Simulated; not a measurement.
# [AlH4]− (SMILES [H][Al-]([H])([H])[H]): r2SCAN0/3-21G

Aim: the vertical ionisation energy of [AlH4]− at r2SCAN0/3-21G, from 2 runs. 

The calculation is run with an electronic-structure code.

### 1 The molecule

The species is [AlH4]− (5 atoms), meant as a singlet with charge -1. As SMILES, `[H][Al-]([H])([H])[H]`. The shape comes from GFN2-xTB, which is rough for such elements, and wasn't checked as a minimum.

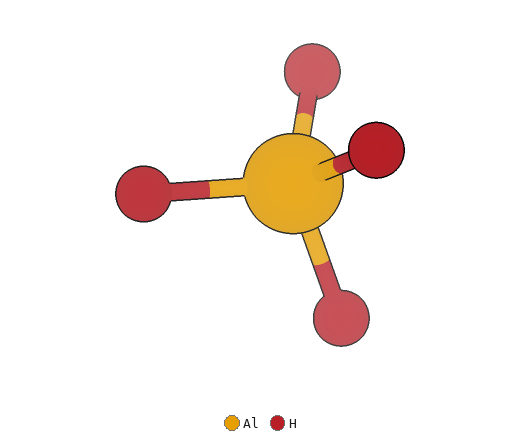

Viewed from a chosen angle; aluminium amber, hydrogen red.

### 2 A single-point energy at r2SCAN0/3-21G

job.yaml

```yaml
crystal:
  periodic: [false, false, false]
  atoms:
    - symbol: Al
      position_ang: [-0.001450, -0.001080, -0.000010]
    - symbol: H
      position_ang: [0.012860, -0.019320, 1.627070]
    - symbol: H
      position_ang: [1.530040, 0.013000, -0.552880]
    - symbol: H
      position_ang: [-0.773910, 1.334120, -0.520140]
    - symbol: H
      position_ang: [-0.767540, -1.326720, -0.554050]
basis:
  gaussian:
    orbitals: 3-21G.json
total_charge: -1
hamiltonian:
  xc: {name: r2SCAN0}
accuracy: high
```

The basis set 3-21G is read from a file made from the Basis Set Exchange's data (not shown).

Launch:

```sh
$ dft run job.yaml --threads 1 --pin off --max-ram 2610MiB --events-out events.jsonl --progress --plain --runs-dir runs
```

Output:

```text
Warning: RAYON_NUM_THREADS=1 ignored (pool sized by the plan → 1); use --threads N
Functional definition: r2SCAN0
  name "r2SCAN0"
  parameter a = 0.25
  parameter k0 = 0.174
  parameter k1 = 0.065
  parameter a1 = 4.9479
  exchange = (1 - a)*r2scan_x(k0 = k0, k1 = k1, a1 = a1) + a*exact_x
  correlation = r2scan_c
425 factors; integrals over basis functions are off by at most 2.7e-9 eV
mean field evaluation 1: about -6623.9186 eV, gradient 6.0e0 eV
mean field evaluation 2: about -6624.0526 eV, gradient 2.1e0 eV
mean field evaluation 4: about -6624.0697 eV, gradient 2.0e-1 eV
mean field evaluation 8: about -6624.0685 eV, gradient 1.4e-3 eV
mean field -6624.06846418 eV, -243.4300261036 hartree, gradient 2.4e-8 eV, S^2 0.000000; 0 other end points of the search recorded, 0 dependent functions left out
reference -6624.06846488 eV, -243.4300261295 hartree; 9, 9 occupied and 12, 12 virtual orbitals, 425 factors
Total energy: -6624.06846488 eV, -243.4300261295 hartree
```

Run time: 1.9 s. Hardware: 1 thread of Arm Neoverse V1, shared host; peak memory 0.12 GiB.

### 3 Doublet neutral AlH4

job.yaml

```yaml
crystal:
  periodic: [false, false, false]
  atoms:
    - {symbol: Al, position_ang: [-0.001450, -0.001080, -0.000010]}
    - {symbol: H, position_ang: [0.012860, -0.019320, 1.627070]}
    - {symbol: H, position_ang: [1.530040, 0.013000, -0.552880]}
    - {symbol: H, position_ang: [-0.773910, 1.334120, -0.520140]}
    - {symbol: H, position_ang: [-0.767540, -1.326720, -0.554050]}
basis:
  gaussian: {orbitals: 3-21G.json}
magnetization: {spin_polarized: true, initial_magnetization: 1}
hamiltonian: {xc: {name: r2SCAN0}}
accuracy: high
```

The basis set 3-21G is read from a file made from the Basis Set Exchange's data (not shown).

Launch:

```sh
$ dft run job.yaml --threads 1 --pin off --max-ram 2610MiB --events-out events.jsonl --progress --plain --runs-dir runs
```

Output, cut to the lines that bear on the results:

```text
Warning: RAYON_NUM_THREADS=1 ignored (pool sized by the plan → 1); use --threads N
[... 8 set-up lines as earlier in the session ...]
424 factors; integrals over basis functions are off by at most 3.4e-9 eV
mean field evaluation 1: about -6618.9920 eV, gradient 6.7e0 eV
mean field evaluation 2: about -6619.3501 eV, gradient 3.8e0 eV
mean field evaluation 4: about -6619.5413 eV, gradient 3.4e-1 eV
mean field evaluation 8: about -6619.5460 eV, gradient 1.5e-1 eV
mean field evaluation 16: about -6619.5978 eV, gradient 2.6e-2 eV
mean field evaluation 32: about -6619.3546 eV, gradient 3.3e0 eV
mean field -6619.59625747 eV, -243.2656755385 hartree, gradient 1.9e-8 eV, S^2 0.770638; 4 other end points of the search recorded, 0 dependent functions left out
reference -6619.59626002 eV, -243.2656756323 hartree; 9, 8 occupied and 12, 13 virtual orbitals, 424 factors
Total energy: -6619.59626002 eV, -243.2656756323 hartree
```

Run time: 6 s. Hardware: 1 thread of Arm Neoverse V1, shared host; peak memory 0.2 GiB.

### 4 Summary of results

Level: r2SCAN0/3-21G.

| quantity | value |
| --- | --- |
| singlet [AlH4]−: total energy | -243.43003 Eh |
| doublet neutral AlH4: total energy | -243.26568 Eh |
| doublet neutral AlH4: ⟨S²⟩ | 0.771 |
| vertical ionisation energy (to the doublet neutral) | 4.472 eV |

**Reading.** The vertical ionisation energy comes to 4.47 eV (432 kJ/mol).
